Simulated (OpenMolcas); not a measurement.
Single-point calculation of CH4Si (part 1 of 2)

System: CH4Si, SMILES C[SiH].
Method: CASPT2/ANO-RCC-VDZP, DKH2 (OpenMolcas 26.06).

The geometry comes from this level: PBE0-D4/def2-TZVP.

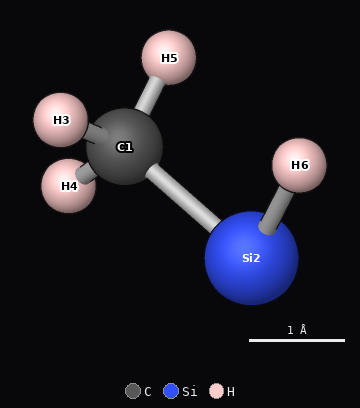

The structure (ball-and-stick view, seen at a tilt; atoms are numbered from 1 in the order of the input).

The input:
```
* CH4Si CASPT2
&GATEWAY
Coord = geom.xyz
Basis = ANO-RCC-VDZP
Group = NoSym
RICD
&SEWARD
&RASSCF
FileOrb = $CurrDir/step2.RasOrb
Spin = 1
Nactel = 2 0 0
Inactive = 11
Ras2 = 2
Thrs = 1e-10 0.0001 1e-05
OrbListing = Few
&CASPT2
IPEA = 0
Imaginary = 0.2
```

File geom.xyz:
```
6

C     -0.093500    -0.366000    -0.370300
Si     0.917300     0.209800     1.122300
H     -1.156900    -0.410100    -0.102200
H      0.215000    -1.335600    -0.763000
H     -0.024000     0.382000    -1.170800
H      0.142200     1.520000     1.284000
```

Run as:
```bash
export MOLCAS_MEM=1860
pymolcas step11.input > step11.log
```

Log:
```
--- Start Module: gateway ---

                                              &GATEWAY

                       available to each process: 1.9 GB of memory, 1 thread

++    Symmetry information:
      ---------------------

                    Character Table for C1

                             E
                    a        1  x, y, xy, Rz, z, xz, Ry, yz, Rx, I
--

++    Basis set information:
      ----------------------

      Basis set label: C.ANO-RCC...3S2P1D.

      Electronic valence basis set:
      ------------------
      Associated Effective Charge   6.000000 au
      Associated Actual Charge      6.000000 au
      Nuclear Model: Point charge

      Shell  nPrim  nBasis  Cartesian Spherical Contaminant
         s      14       3        X
         p       9       2        X
         d       4       1                 X

      Basis set label: SI.ANO-RCC...4S3P1D.

      Electronic valence basis set:
      ------------------
      Associated Effective Charge  14.000000 au
      Associated Actual Charge     14.000000 au
      Nuclear Model: Point charge

      Shell  nPrim  nBasis  Cartesian Spherical Contaminant
         s      17       4        X
         p      12       3        X
         d       5       1                 X

      Basis set label: H.ANO-RCC...2S1P.

      Electronic valence basis set:
      ------------------
      Associated Effective Charge   1.000000 au
      Associated Actual Charge      1.000000 au
      Nuclear Model: Point charge

      Shell  nPrim  nBasis  Cartesian Spherical Contaminant
         s       8       2        X
         p       4       1        X
--

++    Molecular structure info:
      -------------------------

                    ************************************************
                    **** Cartesian Coordinates / bohr, angstrom ****
                    ************************************************

     Center  Label                x              y              z                     x              y              z
        1      C1              -0.176689      -0.691640      -0.699766             -0.093500      -0.366000      -0.370300
        2      SI2              1.733446       0.396465       2.120840              0.917300       0.209800       1.122300
        3      H3              -2.186224      -0.774977      -0.193130             -1.156900      -0.410100      -0.102200
        4      H4               0.406291      -2.523918      -1.441861              0.215000      -1.335600      -0.763000
        5      H5              -0.045353       0.721875      -2.212491             -0.024000       0.382000      -1.170800
        6      H6               0.268719       2.872384       2.426408              0.142200       1.520000       1.284000

                    ***************************************
                    *    InterNuclear Distances / bohr    *
                    ***************************************

               1 C1            2 SI2           3 H3            4 H4            5 H5            6 H6
    1 C1       0.000000
    2 SI2      3.576087        0.000000
    3 H3       2.074091        4.700058        0.000000
    4 H4       2.061023        4.794039        3.367382        0.000000
    5 H5       2.074515        4.695506        3.301774        3.366457        0.000000
    6 H6       4.761682        2.892918        5.117809        6.640972        5.122765        0.000000

                    *******************************************
                    *    InterNuclear Distances / angstrom    *
                    *******************************************

               1 C1            2 SI2           3 H3            4 H4            5 H5            6 H6
    1 C1       0.000000
    2 SI2      1.892384        0.000000
    3 H3       1.097562        2.487163        0.000000
    4 H4       1.090646        2.536896        1.781942        0.000000
    5 H5       1.097786        2.484755        1.747224        1.781452        0.000000
    6 H6       2.519774        1.530866        2.708228        3.514251        2.710850        0.000000

                    **************************************
                    *    Valence Bond Angles / degree    *
                    **************************************
                          Atom centers                 Phi
                      3 H3       1 C1       4 H4       109.04
                      3 H3       1 C1       5 H5       105.48
                      4 H4       1 C1       5 H5       108.98
--

            Nuclear Potential Energy             48.60369365 au

--- Stop Module: gateway /rc=_RC_ALL_IS_WELL_ ---
--- Module gateway spent 1 second ---

--- Start Module: seward ---

                                              &SEWARD

                       available to each process: 1.9 GB of memory, 1 thread

               SEWARD will generate:
                  Multipole Moment integrals up to order  2
                  Kinetic Energy integrals
                  Nuclear Attraction integrals (point charge)
                  One-Electron Hamiltonian integrals
                  Velocity integrals
                  Relativistic Douglas-Kroll-Hess integrals:
                    - Parametrization         : EXP
                    - DKH order of Hamiltonian: 2
                    - DKH order of Properties : 0
                         - multipole moment operators
                         - electric potential operators
                         - contact operators
                  Orbital angular momentum around (  1.0182   0.0702   1.1249 )
                  Velocity quadrupole around (  1.0182   0.0702   1.1249 )
                  Atomic mean-field integrals
                  RI decomposed two-electron repulsion integrals stored Cholesky style
                   - acCD auxiliary basis
                   - CD Threshold:   1.00E-04

                   Integrals are discarded if absolute value <: 1.00E-14
                   Integral cutoff threshold is set to       <: 1.00E-16

            Nuclear Potential Energy             48.60369365 au

      Basis set specifications :
      Symmetry species         a
      Basis functions           52

--- Stop Module: seward /rc=_RC_ALL_IS_WELL_ ---
--- Module seward spent 1 second ---

--- Start Module: rasscf ---

                                              &RASSCF

                       available to each process: 1.9 GB of memory, 1 thread

      Header of the ONEINT file:
      --------------------------

      OrdInt status: non-squared

      Cartesian coordinates in angstrom:
      -----------------------------------------------------
      No.  Label        X            Y            Z
      -----------------------------------------------------
       1   C1        -0.09350000  -0.36600000  -0.37030000
       2   SI2        0.91730000   0.20980000   1.12230000
       3   H3        -1.15690000  -0.41010000  -0.10220000
       4   H4         0.21500000  -1.33560000  -0.76300000
       5   H5        -0.02400000   0.38200000  -1.17080000
       6   H6         0.14220000   1.52000000   1.28400000
      -----------------------------------------------------
      Nuclear repulsion energy =   48.60369365

++    Wave function specifications:
      -----------------------------

      Number of closed shell electrons          22
      Number of electrons in active shells       2
      Max number of holes in RAS1 space          0
      Max nr of electrons in RAS3 space          0
      Number of inactive orbitals               11
      Number of active orbitals                  2
      Number of secondary orbitals              39
      Spin quantum number                      0.0
      State symmetry                             1
--

++    Orbital specifications:
      -----------------------

      Symmetry species                           1
                                                 a
      Frozen orbitals                            0
      Inactive orbitals                         11
      Active orbitals                            2
      RAS1 orbitals                              0
      RAS2 orbitals                              2
      RAS3 orbitals                              0
      Secondary orbitals                        39
      Deleted orbitals                           0
      Number of basis functions                 52
--

++    CI expansion specifications:
      ----------------------------

      Number of CSFs                             3
      Number of spin combinations                3
      Number of determinants                     4
      Number of root(s) required                 1
      Root chosen for geometry opt.              1
      CI root used                               1

      highest root included in the CI            1
      max. size of the explicit Hamiltonian      3
--

++    Optimization specifications:
      ----------------------------

      RASSCF algorithm: LK RI/DF
      Maximum number of macro iterations       200
      Maximum number of SX iterations          100
      Threshold for RASSCF energy            1.000E-10
      Threshold for max MO rotation          1.000E-04
      Threshold for max BLB element          1.000E-05
      Level shift parameter                  5.000E-01
      Make Quasi-Newton update
--

      The MO-coefficients are taken from the file:
      step2.RasOrb
      Title: RASSCF average (pseudo-natural) orbitals

      Total molecular charge    0.00

      ************************************************************************************************************************
      *                                            Wave function control section                                             *
      ************************************************************************************************************************

                                         RASSCF iterations: Energy and convergence statistics
                                         ----------------------------------------------------

          iter iter root      energy       change     param      element    value   shift minimum  type update hh:mm:ss
 Nr of preliminary CI iterations:   1
        1   1    3    1  -329.72882626    0.00E+00   1.00E-05   12  19 1  2.93E-06   0.11   0.00    SX    NO    0:00:00
        2   1    3    1  -329.72882626   -8.87E-11   6.61E-06   12  19 1  1.31E-06   0.11   0.00    SX    NO    0:00:00
        3   1    3    1  -329.72882626   -2.56E-11   4.55E-06   12  19 1  6.42E-07   0.11   0.00    SX    NO    0:00:00
        4   1    2    1  -329.72882626   -9.32E-12   3.15E-06   12  18 1  3.41E-07   0.11   0.00    SX    NO    0:00:00
      Convergence after  4 iterations
        5   1    2    1  -329.72882626   -6.14E-12   3.15E-06   12  18 1  2.35E-07   0.11   0.00    SX    NO    0:00:00

      ************************************************************************************************************************
                                                      Wave function printout:
                       occupation of active orbitals, and spin coupling of open shells (u,d: Spin up or down)
      ************************************************************************************************************************

      Note: transformation to natural orbitals
      has been made, which may change the order of the CSFs.

      printout of CI-coefficients larger than  0.05 for root  1
      energy=    -329.728826
      conf/sym  11     Coeff  Weight
             1  20   0.97582 0.95222
             3  02  -0.21860 0.04778

      Natural orbitals and occupation numbers for root  1
      sym 1:   1.904431   0.095569

      ************************************************************************************************************************
      *                                                    Final results                                                     *
      ************************************************************************************************************************

++    Final optimization conditions:
      ------------------------------

      Average CI energy                            -329.72882626
      RASSCF energy for state  1                   -329.72882626
      Super-CI energy                                -0.00000000
      RASSCF energy change                           -0.00000000
      Max change in MO coefficients               2.485E-06
      Max non-diagonal density matrix element     3.154E-06
      Maximum BLB matrix element                  2.351E-07
      (orbital pair  12,  18 in symmetry   1)
      Norm of electronic gradient            7.016E-07
--

      Final state energy(ies):
      ------------------------

::    RASSCF root number  1 Total energy:   -329.72882626

++    Molecular orbitals:
      -------------------

      Pseudonatural active orbitals and approximate occupation numbers

      Molecular orbitals for symmetry species 1: a

      Orbital                 1         2         3         4         5         6         7         8         9        10
      Energy           -68.9477  -11.2066   -6.1561   -4.2321   -4.2313   -4.2300   -0.9425   -0.5991   -0.5509   -0.5500
      Occ. No.           2.0000    2.0000    2.0000    2.0000    2.0000    2.0000    2.0000    2.0000    2.0000    2.0000
```

The OpenMolcas run behind this (6 atoms in its input) took 4.8 s on one thread of AMD EPYC 7R43 (Zen 3). The host was shared with other jobs.
